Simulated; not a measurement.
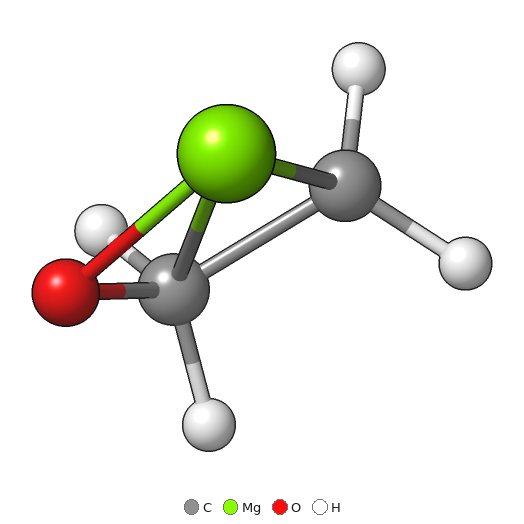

The picture shows the input geometry.

Input:

```yaml
crystal:
  periodic: [false, false, false]
  atoms:
    - {symbol: C, position_ang: [-0.008999, 0.844996, -0.290180]}
    - {symbol: C, position_ang: [0.173092, -0.486364, 0.501397]}
    - {symbol: Mg, position_ang: [-0.800385, -1.160271, -1.267717]}
    - {symbol: O, position_ang: [-0.635992, 0.692536, -1.563137]}
    - {symbol: H, position_ang: [1.004939, 1.300753, -0.422896]}
    - {symbol: H, position_ang: [-0.611476, 1.539653, 0.348174]}
    - {symbol: H, position_ang: [1.219964, -0.820689, 0.641857]}
    - {symbol: H, position_ang: [-0.390705, -0.562052, 1.451871]}
basis:
  gaussian: {orbitals: def2-TZVP}
hamiltonian: {xc: pbe0, dispersion: d4}
relax: {f_tol: 0.005, max_steps: 200}
```

It was started with:

```sh
dft run in.yaml --threads 2 --pin off --events-out ev --progress --plain --max-ram 4352MiB
```

Output (its end):

```
mean field -9623.65561093 eV, -353.6628205536 hartree, gradient 1.5e-5 eV, S^2 0.000000; 1 other end points of the search recorded, 0 dependent functions left out
the calculation of the forces begins
reference -9623.65564630 eV, -353.6628218533 hartree; 18, 18 occupied and 131, 131 virtual orbitals, 975 factors
Total energy: -9623.76495795 eV, -353.6668389825 hartree
Atom 0 at    -0.005923     0.837124    -0.283724 Å, force     0.000548     0.001759     0.000970 eV/Å
Atom 1 at     0.170016    -0.492937     0.493577 Å, force    -0.000423     0.000912    -0.001173 eV/Å
Atom 2 at    -0.773445    -1.122031    -1.241854 Å, force     0.000113    -0.000268     0.000929 eV/Å
Atom 3 at    -0.643623     0.685880    -1.545467 Å, force    -0.000206     0.000231    -0.000362 eV/Å
Atom 4 at     0.988299     1.282600    -0.433655 Å, force    -0.000662    -0.000743    -0.000267 eV/Å
Atom 5 at    -0.597188     1.524231     0.338899 Å, force     0.000040    -0.000324    -0.000552 eV/Å
Atom 6 at     1.202451    -0.805388     0.646126 Å, force     0.000354    -0.000678     0.000931 eV/Å
Atom 7 at    -0.390149    -0.560917     1.425467 Å, force     0.000236    -0.000889    -0.000476 eV/Å
Dipole moment:    -0.227408    -0.927102    -0.174269 e Å
```

The PBE0-D4/def2-TZVP run behind this (8 atoms in its input) took 22 s on 2 threads of Arm Neoverse V1. The host was shared, and the program was a development build.
